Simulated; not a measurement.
**Single-point calculation of CF$_{2}$O$_{3}$S (charge −1)**

- system: CF$_{2}$O$_{3}$S, charge −1, multiplicity 2
- method: wB97M-V/def2-SVP, UKS

The geometry was optimised with B3LYP/def2-SVP.

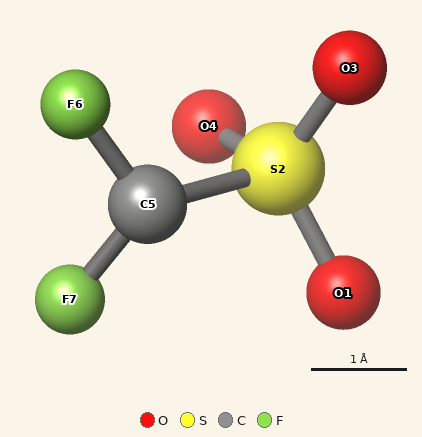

**Figure 1.** The input geometry (ball-and-stick view, seen at a tilt; atoms are numbered from 1 in the order of the input). Bond lengths as drawn: C–F 1.34 Å, C–S 1.86 Å and O–S 1.48 to 1.49 Å.

Input file
```yaml
crystal:
  periodic: [false, false, false]
  atoms:
    - {symbol: O, position_ang: [-0.474684, -1.816302, 0.546896]}
    - {symbol: S, position_ang: [0.521474, -0.866780, 0.007351]}
    - {symbol: O, position_ang: [1.648845, -0.535135, 0.904054]}
    - {symbol: O, position_ang: [0.889976, -1.080555, -1.416663]}
    - {symbol: C, position_ang: [-0.430635, 0.728027, -0.052703]}
    - {symbol: F, position_ang: [0.270955, 1.801403, -0.450772]}
    - {symbol: F, position_ang: [-1.571603, 0.689792, -0.759493]}
basis:
  gaussian: {orbitals: def2-SVP}
total_charge: -1
magnetization: {spin_polarized: true, initial_magnetization: 1}
hamiltonian: {xc: {name: wB97M-V}}
```

Machine: 8 threads of Arm Neoverse V2, 24 GiB of memory available, shared host.

Command:
```bash
dft run input.yaml --threads 8 --pin off --max-ram 17400MiB --events-out events.jsonl --progress --plain --runs-dir runs
```

What the program printed
```
Functional definition: wB97M-V
  name "wB97M-V"
  parameter omega = 0.3/bohr
  parameter cx = 0.15
  parameter cx01 = 1.007
  parameter cx10 = 0.259
  parameter css00 = 0.443
  parameter css04 = -1.437
  parameter css10 = -4.535
  parameter css20 = -3.390
  parameter css43 = 4.278
  parameter cos00 = 1.000
  parameter cos10 = 1.358
  parameter cos20 = 2.924
  parameter cos21 = -8.812
  parameter cos60 = -1.390
  parameter cos61 = 9.142
  parameter b = 6.0
  parameter c = 0.01
  gx(w, u) = 1 - cx + cx01*u + cx10*w
  gss(w, u) = css00 + css04*u^4 + css10*w + css20*w^2 + css43*w^4*u^3
  gos(w, u) = cos00 + cos10*w + (cos20 + cos21*u)*w^2 + (cos60 + cos61*u)*w^6
  exchange = spin_sum(e_x_unif_sr(omega)*gx(b97_w, b97_u_x)) + cx*exact_x_sr(omega) + exact_x_lr(omega)
  correlation = spin_sum(e_c_pw_mod_same_spin*gss(b97_w, b97_u_same))
      + integral(e_c_pw_mod_opposite_spin*gos(b97_w_opposite, b97_u_opposite)) + vv10(b, c)
942 factors; integrals over basis functions are off by at most 1.1e-3 eV
189 factors; integrals over basis functions are off by at most 3.7e-6 eV
mean field evaluation 1: about -23417.3522 eV, gradient 5.3e1 eV
mean field evaluation 2: about -23412.1263 eV, gradient 6.8e1 eV
mean field evaluation 4: about -23427.8567 eV, gradient 1.6e0 eV
mean field evaluation 8: about -23428.0020 eV, gradient 2.4e-1 eV
mean field evaluation 16: about -23428.0035 eV, gradient 1.1e-3 eV
mean field -23428.00351320 eV, -860.9632490388 hartree, gradient 6.9e-5 eV, S^2 0.752554; 0 other end points of the search recorded, 0 dependent functions left out
reference -23428.00353167 eV, -860.9632497178 hartree; 33, 32 occupied and 69, 70 virtual orbitals, 942 factors
Total energy: -23428.00353167 eV, -860.9632497178 hartree
```

Summary

```tsv
quantity	value
outcome	converged
total energy	−860.963250 hartree
basis functions	102
⟨S²⟩	0.753
SCF solution under orbital rotations	stable
wall time	3.9 s (CPU time 28 s)
peak memory	0.51 GiB
```
